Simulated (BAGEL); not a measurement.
# HF/cc-pVDZ (density fitting with qzvpp-jkfit) run of CH6BNO (SMILES CB(N)O)

Aim: the vertical ionisation energy of CH6BNO at HF/cc-pVDZ (density fitting with qzvpp-jkfit), from 2 runs. 

The results are computed with BAGEL 1.2.2.

### 1 Starting point

The species is CH6BNO (10 atoms), meant as a singlet with charge 0. SMILES: `CB(N)O`. The shape is that of a GFN2-xTB optimisation. This is one conformer, not always the lowest.

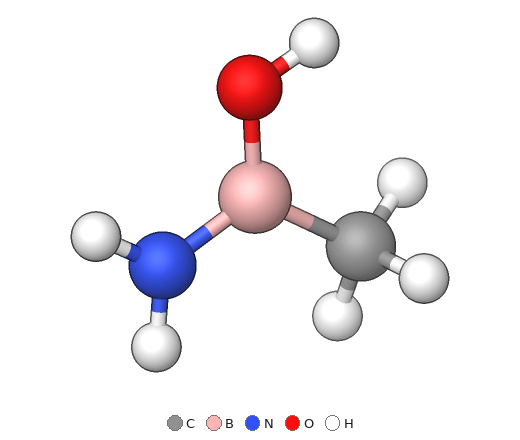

The structure, seen from a chosen angle (carbon grey, boron pink, nitrogen blue, oxygen red, hydrogen white).

### 2 The energy at HF/cc-pVDZ (density fitting with qzvpp-jkfit)

File input.json:

```json
{ "bagel" : [

{
  "title" : "molecule",
  "basis" : "cc-pvdz.json",
  "df_basis" : "qzvpp-jkfit",
  "angstrom" : true,
  "geometry" : [
    { "atom" : "C", "xyz" : [   -0.979100,    0.707990,   -0.136450 ] },
    { "atom" : "B", "xyz" : [    0.390180,   -0.117060,   -0.092090 ] },
    { "atom" : "N", "xyz" : [    0.570820,   -1.144190,    0.837850 ] },
    { "atom" : "O", "xyz" : [    1.426270,    0.115790,   -0.950900 ] },
    { "atom" : "H", "xyz" : [   -1.678000,    0.246470,   -0.832310 ] },
    { "atom" : "H", "xyz" : [   -1.469550,    0.741440,    0.832210 ] },
    { "atom" : "H", "xyz" : [   -0.832440,    1.734590,   -0.467700 ] },
    { "atom" : "H", "xyz" : [    1.414230,   -1.688140,    0.869900 ] },
    { "atom" : "H", "xyz" : [   -0.114250,   -1.416110,    1.517640 ] },
    { "atom" : "H", "xyz" : [    1.271840,    0.819230,   -1.578170 ] }
  ]
},
{ "title" : "hf" },
{ "title" : "print", "file" : "orbitals.molden", "orbitals" : true }

]}
```

The basis set cc-pVDZ is read from a file made from the Basis Set Exchange's data (not shown).

Launch:

```
BAGEL_NUM_THREADS=1 BAGEL input.json > input.out
```

What it wrote:

```text
* using 1 threads per process

  ===============================================================
  ===============================================================

  *** Geometry ***

  { "atom" : "C", "xyz" : [     -1.850231,      1.337907,     -0.257853 ] },
  { "atom" : "B", "xyz" : [      0.737333,     -0.221211,     -0.174025 ] },
  { "atom" : "N", "xyz" : [      1.078693,     -2.162206,      1.583307 ] },
  { "atom" : "O", "xyz" : [      2.695260,      0.218811,     -1.796941 ] },
  { "atom" : "H", "xyz" : [     -3.170960,      0.465761,     -1.572838 ] },
  { "atom" : "H", "xyz" : [     -2.777047,      1.401119,      1.572649 ] },
  { "atom" : "H", "xyz" : [     -1.573084,      3.277900,     -0.883825 ] },
  { "atom" : "H", "xyz" : [      2.672507,     -3.190122,      1.643873 ] },
  { "atom" : "H", "xyz" : [     -0.215901,     -2.676060,      2.867924 ] },
  { "atom" : "H", "xyz" : [      2.403429,      1.548120,     -2.982309 ] },

  Number of auxiliary basis functions:      412

  Since a DF basis is specified, we compute 2- and 3-index integrals:
    o Being stored without compression. Storage requirement is 0.024 GB

  Number of basis functions:       86
  Number of electrons      :       32

    * METHOD: MOLECULE                             0.19

  *** RHF ***

  === Nuclear Repulsion ===
   115.4323034531

      * DIIS with orbital gradients will be used.

  === RHF iteration (cc-pvdz.json) ===
      0       -195.15761426          0.02074782           0.05
      1       -195.40432721          0.01140059           0.05
      2       -195.48173685          0.00171351           0.05
      3       -195.48363081          0.00061027           0.05
      4       -195.48384761          0.00010676           0.05
      5       -195.48385527          0.00003231           0.05
      6       -195.48385597          0.00001352           0.05
      7       -195.48385612          0.00000206           0.05
      8       -195.48385612          0.00000068           0.05
      9       -195.48385612          0.00000023           0.05
     10       -195.48385612          0.00000008           0.05
     11       -195.48385612          0.00000003           0.05
     12       -195.48385612          0.00000001           0.05
    * SCF iteration converged.

    * Permanent dipole moment:
           (    0.294765,    -0.039476,    -0.095815) a.u.

    * METHOD: HF                                   0.79

    * METHOD: PRINT                                0.01

  ===============================================================
```

Wall time 1.2 s (1 thread of Arm Neoverse V2, shared host); peak memory 0.098 GiB.

### 3 The doublet cation, same level

File job.json:

```json
{ "bagel" : [

{
  "title" : "molecule",
  "basis" : "cc-pvdz.json",
  "df_basis" : "qzvpp-jkfit",
  "angstrom" : true,
  "geometry" : [
    { "atom" : "C", "xyz" : [   -0.979100,    0.707990,   -0.136450 ] },
    { "atom" : "B", "xyz" : [    0.390180,   -0.117060,   -0.092090 ] },
    { "atom" : "N", "xyz" : [    0.570820,   -1.144190,    0.837850 ] },
    { "atom" : "O", "xyz" : [    1.426270,    0.115790,   -0.950900 ] },
    { "atom" : "H", "xyz" : [   -1.678000,    0.246470,   -0.832310 ] },
    { "atom" : "H", "xyz" : [   -1.469550,    0.741440,    0.832210 ] },
    { "atom" : "H", "xyz" : [   -0.832440,    1.734590,   -0.467700 ] },
    { "atom" : "H", "xyz" : [    1.414230,   -1.688140,    0.869900 ] },
    { "atom" : "H", "xyz" : [   -0.114250,   -1.416110,    1.517640 ] },
    { "atom" : "H", "xyz" : [    1.271840,    0.819230,   -1.578170 ] }
  ]
},
{ "title" : "uhf", "charge" : 1, "nopen" : 1 },
{ "title" : "print", "file" : "orbitals.molden", "orbitals" : true }

]}
```

The basis set cc-pVDZ is read from a file made from the Basis Set Exchange's data (not shown).

Launch:

```
BAGEL_NUM_THREADS=1 BAGEL job.json > job.out
```

What it wrote:

```text
* using 1 threads per process

  ===============================================================
  ===============================================================

  *** Geometry ***

  { "atom" : "C", "xyz" : [     -1.850231,      1.337907,     -0.257853 ] },
  { "atom" : "B", "xyz" : [      0.737333,     -0.221211,     -0.174025 ] },
  { "atom" : "N", "xyz" : [      1.078693,     -2.162206,      1.583307 ] },
  { "atom" : "O", "xyz" : [      2.695260,      0.218811,     -1.796941 ] },
  { "atom" : "H", "xyz" : [     -3.170960,      0.465761,     -1.572838 ] },
  { "atom" : "H", "xyz" : [     -2.777047,      1.401119,      1.572649 ] },
  { "atom" : "H", "xyz" : [     -1.573084,      3.277900,     -0.883825 ] },
  { "atom" : "H", "xyz" : [      2.672507,     -3.190122,      1.643873 ] },
  { "atom" : "H", "xyz" : [     -0.215901,     -2.676060,      2.867924 ] },
  { "atom" : "H", "xyz" : [      2.403429,      1.548120,     -2.982309 ] },

  Number of auxiliary basis functions:      412

  Since a DF basis is specified, we compute 2- and 3-index integrals:
    o Being stored without compression. Storage requirement is 0.024 GB

  Number of basis functions:       86
  Number of electrons      :       32

    * METHOD: MOLECULE                             0.17

  *** Open-shell HF ***

  === Nuclear Repulsion ===
   115.4323034531

      * DIIS with orbital gradients will be used.

  === UHF iteration (cc-pvdz.json) ===
      0       -194.89009541          0.03033801           0.09
      1       -195.06963867          0.01980269           0.09
      2       -195.11995423          0.01144295           0.09
      3       -195.14888245          0.00323853           0.09
      4       -195.15778176          0.00202600           0.10
      5       -195.16310104          0.00118714           0.09
      6       -195.16485943          0.00073411           0.09
      7       -195.16547793          0.00042288           0.09
      8       -195.16562190          0.00021956           0.09
      9       -195.16567298          0.00009093           0.09
     10       -195.16567662          0.00004015           0.09
     11       -195.16567760          0.00001814           0.09
     12       -195.16567788          0.00000905           0.09
     13       -195.16567800          0.00000260           0.09
     14       -195.16567802          0.00000122           0.10
     15       -195.16567803          0.00000066           0.09
     16       -195.16567803          0.00000036           0.10
     17       -195.16567803          0.00000015           0.10
     18       -195.16567803          0.00000008           0.10
     19       -195.16567803          0.00000004           0.10
     20       -195.16567803          0.00000002           0.10
     21       -195.16567803          0.00000002           0.10
     22       -195.16567803          0.00000001           0.10
    * SCF iteration converged.

    * S^2 (UHF) is 0.7620

    * Permanent dipole moment:
           (    0.018659,     1.179561,    -1.168856) a.u.

    * METHOD: UHF                                  2.33

    * METHOD: PRINT                                0.01

  ===============================================================
```

Wall time 2.7 s (1 thread of Arm Neoverse V2, shared host); peak memory 0.1 GiB.

### 4 Results

At HF/cc-pVDZ (density fitting with qzvpp-jkfit):

| quantity | value |
| --- | --- |
| singlet CH6BNO: total energy | -195.48386 Eh |
| singlet CH6BNO: dipole moment | 0.79 D |
| singlet CH6BNO: HOMO energy | -10.91 eV |
| singlet CH6BNO: LUMO energy | 4.81 eV |
| singlet CH6BNO: HOMO–LUMO gap | 15.72 eV |
| doublet cation: total energy | -195.16568 Eh |
| doublet cation: ⟨S²⟩ | 0.762 |
| vertical ionisation energy (to the doublet cation) | 8.658 eV |

Removing an electron at fixed nuclei costs 8.66 eV (200 kcal/mol). −ε(HOMO) before ionisation, 10.91 eV, is 2.25 eV above this ionisation energy.
